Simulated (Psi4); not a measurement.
# F2HOSc (SMILES [OH][Sc]([F])[F]) at wB97X-D/aug-cc-pVDZ (density fitting, sweep point 5)

We compute the energy of F2HOSc. The job is set up through a Python script.

The calculation is run with Psi4 1.11.

## (1) Starting point

The species is F2HOSc (5 atoms), typed as a singlet with charge 0. As SMILES, `[OH][Sc]([F])[F]`. Geometry: relaxed at PBE0-D4/def2-TZVP.

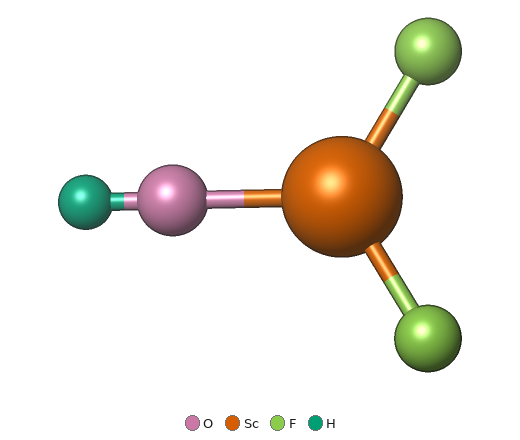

The structure, seen from a chosen angle (oxygen pink, scandium orange, fluorine green, hydrogen teal).

## (2) A single-point energy at wB97X-D/aug-cc-pVDZ (density fitting, sweep point 5)

Input file f2hosc.py:

```python
import psi4

psi4.set_memory('1600 MB')
psi4.set_num_threads(1)
psi4.core.set_output_file('f2hosc.out', False)

geom = psi4.geometry("""
O     -0.378000     1.190600    -0.292600
Sc     0.175400    -0.529500     0.112900
F      1.563500    -0.818700     1.296800
F     -0.649300    -1.991500    -0.658200
H     -0.661800     2.075600    -0.500500
symmetry c1
""")

psi4.set_options({
    'basis': 'aug-cc-pVDZ',
    'reference': 'rks',
    'scf_type': 'df',
    'guess': 'modhuckel',
})

result, w = psi4.energy("wb97x-d", return_wfn=True)
print(f'total energy {result:.8f} hartree = {result * 27.211386:.5f} eV')
```

Started as:

```console
$ python f2hosc.py
```

f2hosc.out:

```text
=> Loading Basis Set <=

    Name: AUG-CC-PVDZ
    Role: ORBITAL
    Keyword: BASIS

   => WB97X-D: Empirical Dispersion <=

    Chai and Head-Gordon Dispersion Correction

        s6 =       1.000000

         ---------------------------------------------------------
                                   SCF
                              RKS Reference
                        1 Threads,   1525 MiB Core
         ---------------------------------------------------------

  ==> Geometry <==

    Molecular point group: c1
    Full point group: C1

    Geometry (in Angstrom), charge = 0, multiplicity = 1:

       Center              X                  Y                   Z               Mass
    ------------   -----------------  -----------------  -----------------  -----------------
         O           -0.563488128576     1.751430616356    -0.412887321463    15.994914619570
         SC          -0.010088128576     0.031330616356    -0.007387321463    44.955908280000
         F            1.378011871424    -0.257869383644     1.176512678537    18.998403162730
         F           -0.834788128576    -1.430669383644    -0.778487321463    18.998403162730
         H           -0.847288128576     2.636430616356    -0.620787321463     1.007825032230

  Running in c1 symmetry.

  Rotational constants: A =      0.17581  B =      0.17482  C =      0.08766 [cm^-1]
  Rotational constants: A =   5270.69952  B =   5240.88738  C =   2627.87559 [MHz]
  Nuclear repulsion =  204.239994838236612

  Charge       = 0
  Multiplicity = 1
  Electrons    = 48
  Nalpha       = 24
  Nbeta        = 24

  ==> Algorithm <==

  SCF Algorithm Type is DF.
  DIIS enabled.
  MOM disabled.
  Fractional occupation disabled.
  Guess Type is MODHUCKEL.
  Energy threshold   = 1.00e-06
  Density threshold  = 1.00e-06
  Integral threshold = 1.00e-12

  ==> Primary Basis <==

[... 53 lines left out ...]
    Weights Tolerance      =       1.00E-15
[... 53 lines left out ...]
                           Total Energy        Delta E     RMS |[F,P]|
[... 1 line left out ...]
   @DF-RKS iter   1: -1035.80091767833005   -1.03580e+03   1.34535e-02 ADIIS/DIIS
   @DF-RKS iter   2: -1036.28399982065957   -4.83082e-01   4.79815e-03 ADIIS/DIIS
   @DF-RKS iter   3: -1036.31281314574062   -2.88133e-02   4.52973e-03 ADIIS/DIIS
   @DF-RKS iter   4: -1036.43790911165343   -1.25096e-01   4.33317e-04 ADIIS/DIIS
   @DF-RKS iter   5: -1036.43924262708993   -1.33352e-03   9.27964e-05 DIIS
   @DF-RKS iter   6: -1036.43934855819907   -1.05931e-04   2.76972e-05 DIIS
   @DF-RKS iter   7: -1036.43935841094685   -9.85275e-06   1.92780e-05 DIIS
   @DF-RKS iter   8: -1036.43936187604731   -3.46510e-06   4.46045e-06 DIIS
   @DF-RKS iter   9: -1036.43936231060593   -4.34559e-07   1.09739e-06 DIIS
   @DF-RKS iter  10: -1036.43936233195518   -2.13493e-08   2.54078e-07 DIIS
  Energy and wave function converged.
[... 1 line left out ...]
  ==> Post-Iterations <==

   Electrons on quadrature grid:
      Ntotal   =   47.9999120576 ; deviation = -8.794e-05

    Orbital Energies [Eh]
    ---------------------

    Doubly Occupied:

       1A   -161.936069     2A    -24.786365     3A    -24.786350
       4A    -19.265002     5A    -17.803154     6A    -14.708804
       7A    -14.706191     8A    -14.705972     9A     -2.243710
[... 4 lines of this table left out ...]
      22A     -0.470627    23A     -0.424468    24A     -0.415687

    Virtual:

      25A     -0.009508    26A      0.018844    27A      0.022111
      28A      0.028133    29A      0.029145    30A      0.036745
      31A      0.040342    32A      0.041742    33A      0.041890
[... 34 lines of this table left out ...]
     136A      4.780917   137A      4.798195

    Final Occupation by Irrep:
              A
    DOCC [    24 ]
    NA   [    24 ]
    NB   [    24 ]

  @DF-RKS Final Energy: -1036.43936233195518

   => Energetics <=

    Nuclear Repulsion Energy =            204.2399948382366119
    One-Electron Energy =               -1832.8319502219032984
    Two-Electron Energy =                 642.1542075121859625
    DFT Exchange-Correlation Energy =     -50.0006601541651889
    Empirical Dispersion Energy =          -0.0009543063092090
    VV10 Nonlocal Energy =                  0.0000000000000000
    Total Energy =                      -1036.4393623319551807

Computation Completed

Properties will be evaluated at   0.000000,   0.000000,   0.000000 [a0]

Properties computed using the SCF density matrix

 Multipole Moments:

 ------------------------------------------------------------------------------------
     Multipole            Electronic (a.u.)      Nuclear  (a.u.)        Total (a.u.)
 ------------------------------------------------------------------------------------

 L = 1.  Multiply by 2.5417464519 to convert [e a0] to [Debye]
 Dipole X            :          0.9992231           -1.2812913           -0.2820683
 Dipole Y            :         -3.1066179            3.9853749            0.8787570
 Dipole Z            :          0.7321874           -0.9387997           -0.2066124
 Magnitude           :                                                    0.9457616

 ------------------------------------------------------------------------------------

	total time  =         40 seconds =       0.67 minutes
```

Standard output:

```text
total energy -1036.43936233 hartree = -28202.95155 eV
```

It took 42 s on 1 thread of AMD EPYC, shared host; peak memory 1.3 GiB.

## (3) Results

Level: wB97X-D/aug-cc-pVDZ (density fitting, sweep point 5).

| quantity | value |
| --- | --- |
| total energy | -1036.43936 Eh |
| dipole moment | 2.40 D |
| HOMO energy | -11.31 eV |
| LUMO energy | -0.26 eV |
| HOMO–LUMO gap | 11.05 eV |
| dispersion energy | -2.51 kJ/mol |
